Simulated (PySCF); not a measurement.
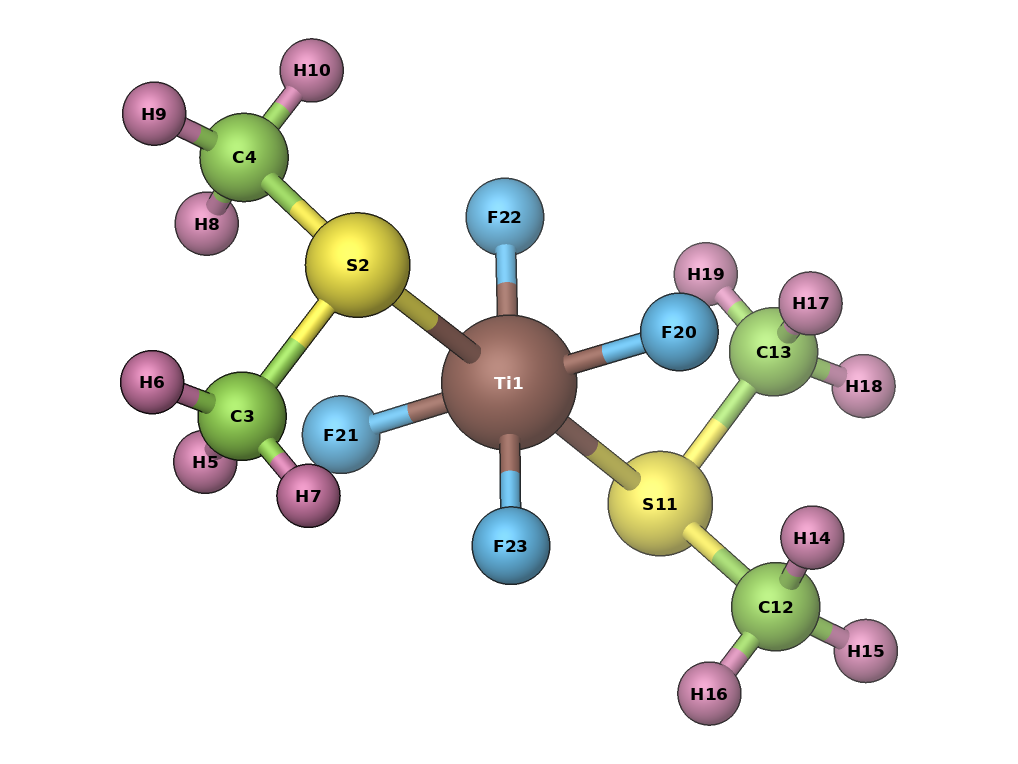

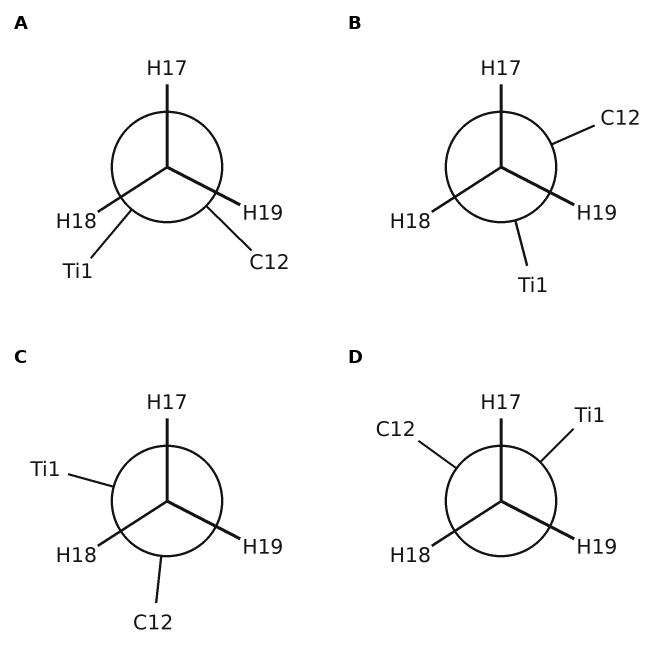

Atoms fade into the background with distance from the viewer. Bonds that would overlap in a projection are set slightly apart. The species is neutral and a spin singlet. Computed geometry: PBE0-D3(BJ)/def2-SVP optimisation. No frequency run is at hand to confirm it as a minimum.

Which Newman projection shows the view along C13–S11, with C13 in front?

Answer. D. The torsion angle H17–C13–S11–Ti1 is 45°, synclinal (gauche).

Cost: the PBE0-D3(BJ)/def2-SVP geometry optimisation behind this (23 atoms in its input) took 11 min on 2 threads of Intel Xeon Platinum 8259CL, with a peak memory of 1.6 GiB. The host was shared with other jobs, which can slow a run.
